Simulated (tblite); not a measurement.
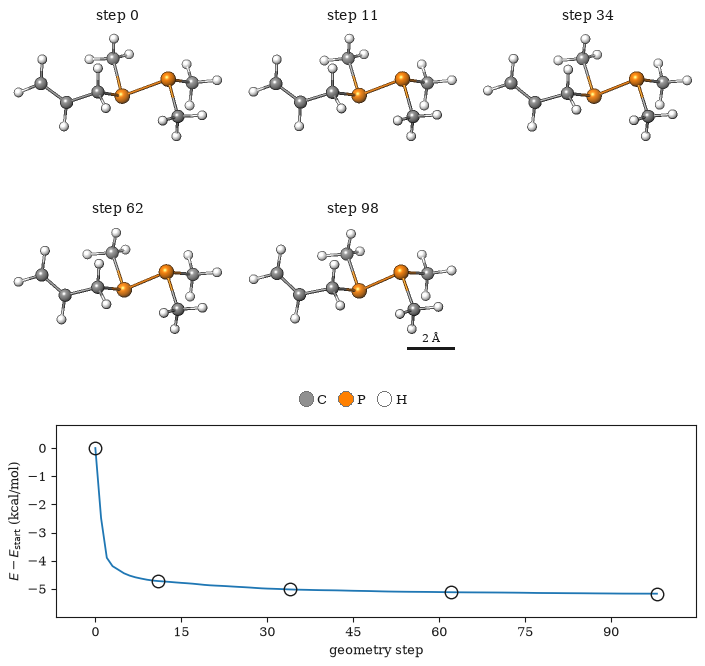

Frames of a relaxation of C₆H₁₄P₂, marked on the history of the run. A ball-and-stick model, seen from a free direction.

Theory: GFN2-xTB geometry optimisation, gas phase (tblite). 

Question: Describe the path.

Answer: The largest move after the best rigid fit is that of an H atom, 0.28 Å. By element the largest moves are H 0.28 Å, C 0.14 Å, P 0.12 Å. Near-neighbour distances that change, for instance: P–P 2.297 → 2.201 Å, C–P 1.838 → 1.879 Å, C–C 1.358 → 1.321 Å, C–P 1.823 → 1.855 Å. Among the angles between lasting bonds that change: C–C–P 101.7° → 109.6°, P–C–H 111.0° → 107.0°, P–C–H 113.2° → 109.3°. After 98 geometry steps the energy has fallen by 5.17 kcal/mol. The run took 0.86 s on 1 thread of Arm Neoverse V1, on a shared host. From step 0 to 11: a P atom moves most (0.09 Å), energy −4.72 kcal/mol. From step 11 to 34: H atoms move most (0.11 Å), energy −0.30 kcal/mol. From step 34 to 62: an H atom moves most (0.12 Å), energy −0.10 kcal/mol. From step 62 to 98: an H atom moves most (0.11 Å), energy −0.05 kcal/mol.

```csv
step,"E − E(0), kcal/mol"
0,0.00
1,-2.48
2,-3.90
3,-4.19
4,-4.32
5,-4.45
6,-4.53
7,-4.59
8,-4.63
9,-4.67
10,-4.70
15,-4.79
19,-4.86
24,-4.92
29,-4.98
33,-5.01
38,-5.04
42,-5.05
47,-5.07
52,-5.10
56,-5.11
61,-5.12
66,-5.12
70,-5.13
75,-5.14
79,-5.15
84,-5.15
89,-5.16
93,-5.17
98,-5.17
```
